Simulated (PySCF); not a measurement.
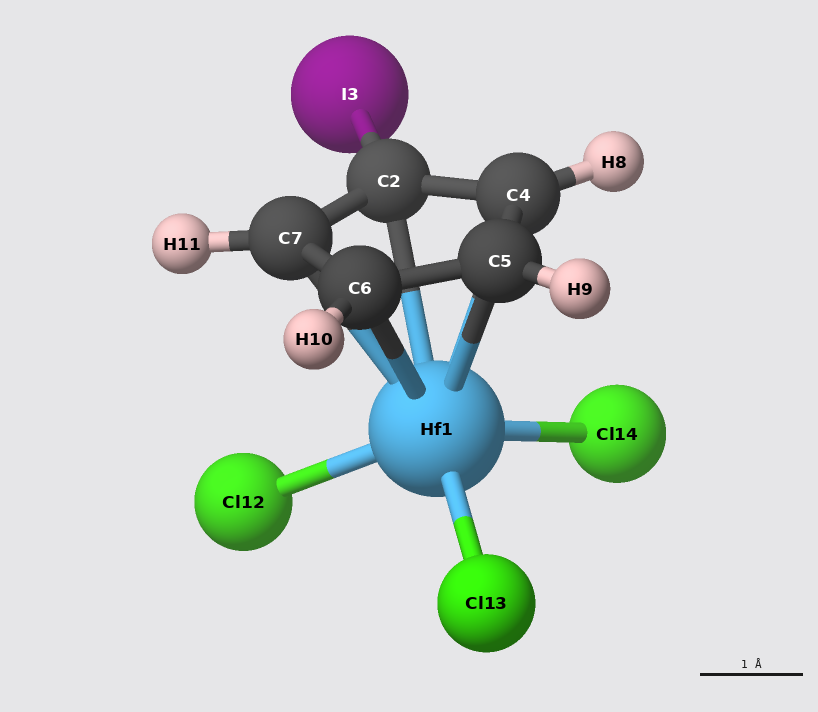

Orthographic view with a scale bar. Charge 0, singlet. Computed geometry: PBE0-D3(BJ)/def2-SVP optimisation. No frequency run is at hand to confirm it as a minimum.

Give an XYZ file in the frame of the picture: x to the right, y up, z towards the viewer, origin at the mean of the atomic positions.

```xyz
14
C5H4Cl3HfI
Hf   0.17  -1.23  -0.55
C   -0.31   1.22  -0.63
I   -0.70   2.07  -2.48
C    0.97   1.08  -0.03
C    0.79   0.43   1.21
C   -0.59   0.16   1.38
C   -1.28   0.65   0.24
H    1.91   1.41  -0.47
H    1.58   0.15   1.91
H   -1.05  -0.35   2.22
H   -2.35   0.60   0.05
Cl  -1.75  -1.95  -1.72
Cl   0.66  -2.96   0.97
Cl   1.95  -1.28  -2.09
```

Time and hardware: the PBE0-D3(BJ)/def2-SVP geometry optimisation behind this (14 atoms in its input) took 5.7 min (wall time) on one thread of Intel Xeon 6975P-C, with a peak memory of 1.2 GiB. The host was shared with other jobs.
